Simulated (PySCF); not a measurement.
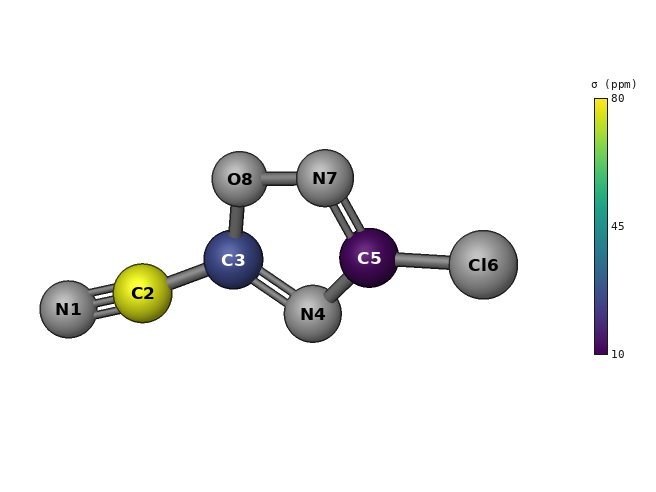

Atoms are coloured by their isotropic NMR shieldings (C only, the others grey). Geometry: a frame of a GFN2-xTB molecular-dynamics simulation, not a minimum. Level of theory: GIAO PBE0/pcSseg-1 NMR shielding, non-relativistic, gas phase (PySCF 2.14.0).

List the isotropic NMR shieldings of the C atoms.

```
atom  σ (ppm)
  C2     76.3
  C3     25.5
  C5     11.9
```

The PBE0/pcSseg-1 NMR shielding run behind this (8 atoms in its input) needed 28 s on one thread (processor not recorded).
